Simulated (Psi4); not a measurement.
# r2SCAN/6-31G(d) (spherical functions) run of C4H8O2 (SMILES C1COCCO1)

Aim: the vertical ionisation energy of C4H8O2 at r2SCAN/6-31G* (spherical functions), from 2 runs. 

Program for the calculation: Psi4 1.11.

4 further runs of the same task are left out: 4 set aside as unsound or not needed.

## Step 1: The structure to begin with

C4H8O2 has 14 atoms, charge 0, and is taken as a singlet. SMILES: `C1COCCO1`. The shape is that of a PBE0-D4/def2-TZVP optimisation. This is one conformer, not always the lowest.

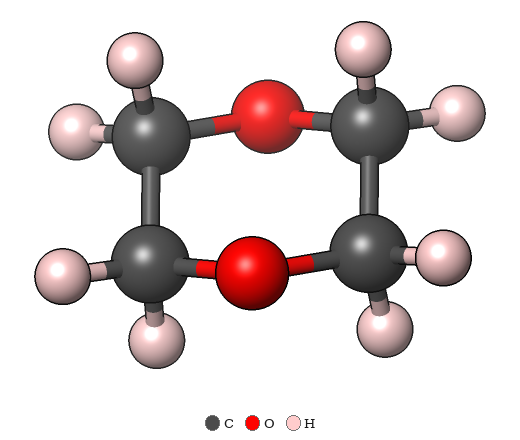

The structure, seen from a chosen angle (carbon dark grey, oxygen red, hydrogen pink).

## Step 2: Energy and gradient at r2SCAN/6-31G(d) (spherical functions)

File c4h8o2.xyz:

```xyz
14
C4H8O2
C      0.075620     1.378970     0.084180
C      1.271750     0.472860     0.270990
O      0.873400    -0.783850     0.773660
C     -0.075620    -1.378970    -0.084180
C     -1.271750    -0.472860    -0.270990
O     -0.873400     0.783850    -0.773660
H     -0.382830     1.588760     1.062700
H      0.372440     2.325260    -0.373450
H      1.789570     0.344670    -0.691890
H      1.973270     0.898690     0.991770
H     -0.372440    -2.325260     0.373450
H      0.382830    -1.588760    -1.062700
H     -1.973260    -0.898690    -0.991770
H     -1.789560    -0.344670     0.691890
```

File c4h8o2.py:

```python
import psi4

psi4.set_memory(2200000000)
psi4.set_num_threads(1)
psi4.set_output_file('psi4.out', False)

with open('c4h8o2.xyz') as f:
    atoms = ''.join(f.readlines()[2:])
mol = psi4.geometry('0 1\n' + atoms + 'symmetry c1')

psi4.set_options({
    'basis': '6-31G*',
    'reference': 'rks',
    'puream': True,
    'e_convergence': 1e-09,
    'd_convergence': 1e-08,
    'scf_type': 'pk',
    'dft_radial_points': 99,
    'dft_spherical_points': 590,
})

result, w = psi4.gradient('R2SCAN', return_wfn=True)
psi4.oeprop(w, 'DIPOLE', 'WIBERG_LOWDIN_INDICES', 'MULLIKEN_CHARGES', title='R2SCAN')
print('gradient / Eh bohr^-1')
print(result.np.round(6))
print(f'energy = {w.energy():.10f} Eh')
```

The run is started by

```bash
$ python c4h8o2.py
```

psi4.out:

```text
[...]
  Running in c1 symmetry.
[...]
  Nuclear repulsion =  265.826298846471218
[...]
  Multiplicity = 1
[...]
  Nalpha       = 24
  Nbeta        = 24
[...]
    Number of basis functions: 100
[...]
   @RKS iter   1:  -307.18714291837273   -1.16184e-01   7.46174e-03 DIIS/ADIIS
[...]
   @RKS iter  10:  -307.47532812676639   -6.19593e-12   2.66752e-09 DIIS
[...]
    Orbital Energies [Eh]
    ---------------------
    Doubly Occupied:
       1A    -18.971431     2A    -18.971395     3A    -10.083358
       4A    -10.083341     5A    -10.083259     6A    -10.083243
       7A     -1.022956     8A     -0.984712     9A     -0.747130
      10A     -0.661514    11A     -0.630996    12A     -0.543500
      13A     -0.473816    14A     -0.450331    15A     -0.445676
      16A     -0.442662    17A     -0.411042    18A     -0.366500
      19A     -0.337928    20A     -0.329521    21A     -0.327809
      22A     -0.264717    23A     -0.243476    24A     -0.199264
[...]
  @RKS Final Energy:  -307.47532812676639
   => Energetics <=
    Nuclear Repulsion Energy =            265.8262988464712180
    One-Electron Energy =                -945.0607101003772641
    Two-Electron Energy =                 413.5541085533637897
    DFT Exchange-Correlation Energy =     -41.7950254262241430
    Empirical Dispersion Energy =           0.0000000000000000
    VV10 Nonlocal Energy =                  0.0000000000000000
    Total Energy =                       -307.4753281267663851
[...]
  -Total Gradient:
     Atom            X                  Y                   Z
    ------   -----------------  -----------------  -----------------
       1       -0.001102743002    -0.003136907069    -0.002937688660
       2       -0.003080394382    -0.002612506873     0.001843598291
       3       -0.002658150018     0.003790206063    -0.009661619491
       4        0.001102244706     0.003136838136     0.002937939888
       5        0.003075439885     0.002611723745    -0.001844002019
       6        0.002657883027    -0.003790549642     0.009661708298
       7        0.001160371022    -0.000308361723    -0.003347951839
       8       -0.000073491886    -0.002539784233     0.001710115366
       9       -0.001256912871     0.000171921297     0.003317792402
      10       -0.002031786206    -0.000353936162    -0.002266804085
      11        0.000073521301     0.002539789963    -0.001710139052
      12       -0.001160431339     0.000308405508     0.003347932760
[...]
 Multipole Moments:
 ------------------------------------------------------------------------------------
     Multipole            Electronic (a.u.)      Nuclear  (a.u.)        Total (a.u.)
 ------------------------------------------------------------------------------------
 L = 1.  Multiply by 2.5417464519 to convert [e a0] to [Debye]
 Dipole X            :         -0.0000187            0.0000170           -0.0000016
 Dipole Y            :         -0.0000011           -0.0000000           -0.0000011
 Dipole Z            :         -0.0000001           -0.0000000           -0.0000001
 Magnitude           :                                                    0.0000020
[...]
  Mulliken Charges: (a.u.)
   Center  Symbol    Alpha    Beta     Spin     Total
       1     C     3.04161  3.04161  0.00000 -0.08323
       2     C     3.04161  3.04161  0.00000 -0.08323
       3     O     4.23844  4.23844  0.00000 -0.47687
       4     C     3.04161  3.04161  0.00000 -0.08323
       5     C     3.04161  3.04161  0.00000 -0.08323
       6     O     4.23844  4.23844  0.00000 -0.47687
       7     H     0.42491  0.42491  0.00000  0.15019
       8     H     0.41426  0.41426  0.00000  0.17148
       9     H     0.42491  0.42491  0.00000  0.15018
      10     H     0.41426  0.41426  0.00000  0.17148
      11     H     0.41426  0.41426  0.00000  0.17148
[...]
```

The script printed:

```text
gradient / Eh bohr^-1
[[-1.103e-03 -3.137e-03 -2.938e-03]
 [-3.080e-03 -2.613e-03  1.844e-03]
 [-2.658e-03  3.790e-03 -9.662e-03]
 [ 1.102e-03  3.137e-03  2.938e-03]
 [ 3.075e-03  2.612e-03 -1.844e-03]
 [ 2.658e-03 -3.791e-03  9.662e-03]
 [ 1.160e-03 -3.080e-04 -3.348e-03]
 [-7.300e-05 -2.540e-03  1.710e-03]
 [-1.257e-03  1.720e-04  3.318e-03]
 [-2.032e-03 -3.540e-04 -2.267e-03]
 [ 7.400e-05  2.540e-03 -1.710e-03]
 [-1.160e-03  3.080e-04  3.348e-03]
 [ 2.035e-03  3.550e-04  2.269e-03]
 [ 1.259e-03 -1.720e-04 -3.320e-03]]
energy = -307.4753281268 Eh
```

It took 2.9 min on 1 thread of Intel Xeon Platinum 8259CL at 2.50GHz (Skylake/Cascade Lake), shared host; peak memory 1.3 GiB.

## Step 3: The doublet cation, same level

File job.inp:

```
memory 2200 MB

molecule {
  1 2
  C
  C 1 1.512171
  O 2 1.410915 1 110.75711
  C 3 1.41092 2 110.42539 1 56.93525
  C 4 1.512171 3 110.75752 2 -56.93549
  O 5 1.410915 4 110.75711 3 57.12763
  H 1 1.100768 6 109.92133 5 -64.20091
  H 1 1.092242 7 108.69399 6 116.88316
  H 2 1.100776 3 109.9213 4 -64.20055
  H 2 1.092239 9 108.69368 3 116.88358
  H 4 1.092242 3 107.06637 2 -177.90246
  H 4 1.100768 11 108.69399 3 118.69536
  H 5 1.092232 6 107.06682 1 -177.9025
  H 5 1.100771 13 108.69449 6 118.69577
  symmetry c1
  no_reorient
  no_com
}

set {
  reference            uks
  puream               true
  e_convergence        1e-09
  d_convergence        1e-08
  scf_type             pk
  dft_radial_points    99
  dft_spherical_points 590
  maxiter              100
}

result, w = gradient('r2scan/6-31G*', return_wfn=True)
print_variables()
```

The run is started by

```bash
$ psi4 job.inp job.out -n 1
```

job.out, cut to the lines that bear on the results:

```text
[...]
  Running in c1 symmetry.
[...]
  Nuclear repulsion =  265.826267274428801
[...]
  Multiplicity = 2
[...]
  Nalpha       = 24
  Nbeta        = 23
[...]
    Number of basis functions: 100
[...]
   @UKS iter   1:  -307.01109445958599    5.98633e-02   5.34605e-03 DIIS/ADIIS
[...]
   @UKS iter  13:  -307.15992848008011   -1.42109e-12   6.24663e-09 DIIS
[...]
   @S^2 Observed:                7.530728916E-01
[...]
  @UKS Final Energy:  -307.15992848008011
   => Energetics <=
    Nuclear Repulsion Energy =            265.8262672744288011
    One-Electron Energy =                -933.3466767173324570
    Two-Electron Energy =                 401.7669806748565406
    DFT Exchange-Correlation Energy =     -41.4064997120330105
    Empirical Dispersion Energy =           0.0000000000000000
    VV10 Nonlocal Energy =                  0.0000000000000000
    Total Energy =                       -307.1599284800801115
[...]
 Multipole Moments:
[...]
  -Total Gradient:
     Atom            X                  Y                   Z
    ------   -----------------  -----------------  -----------------
       1        0.005661854501    -0.002203670166     0.038922028230
       2       -0.001230316754    -0.005953706160    -0.038921290909
       3       -0.003281281175    -0.001783949015     0.017292831341
       4       -0.005661934992     0.002203334642    -0.038922622364
       5        0.001231667251     0.005949679701     0.038917929766
       6        0.003281317991     0.001783758932    -0.017292937371
       7       -0.000207305591     0.002210975341    -0.002840149375
       8       -0.001440029471    -0.001754075904    -0.002542398669
       9       -0.001740554111     0.001376256627     0.002841760818
      10        0.002256994140     0.000257069861     0.002542233326
      11        0.001440041242     0.001754081796     0.002542447084
      12        0.000207312904    -0.002210991828     0.002840167147
[...]
```

Wall time 5.1 min (1 thread of Intel Xeon Platinum 8259CL at 2.50GHz (Skylake/Cascade Lake), shared host); peak memory 1.3 GiB.

## Step 4: Outcome

At r2SCAN/6-31G* (spherical functions):

```
                                          quantity          value
                      singlet C4H8O2: total energy  -307.47533 Eh
                     singlet C4H8O2: dipole moment         0.00 D
                       singlet C4H8O2: HOMO energy       -5.42 eV
                       singlet C4H8O2: LUMO energy        2.22 eV
                     singlet C4H8O2: HOMO–LUMO gap        7.64 eV
          singlet C4H8O2: largest force on an atom     0.551 eV/Å
                      doublet cation: total energy  -307.15993 Eh
doublet cation: HOMO energy (highest over α and β)      -12.93 eV
 doublet cation: LUMO energy (lowest over α and β)      -11.73 eV
                              doublet cation: ⟨S²⟩          0.753
          doublet cation: largest force on an atom     2.026 eV/Å
vertical ionisation energy (to the doublet cation)       8.582 eV
```

**Reading.** The vertical ionisation energy comes to 8.58 eV (198 kcal/mol). The largest force (singlet C4H8O2) is 0.55 eV/Å: the shape isn't a stationary point for this species at this level. −ε(HOMO) before ionisation, 5.42 eV, is 3.16 eV below this ionisation energy.
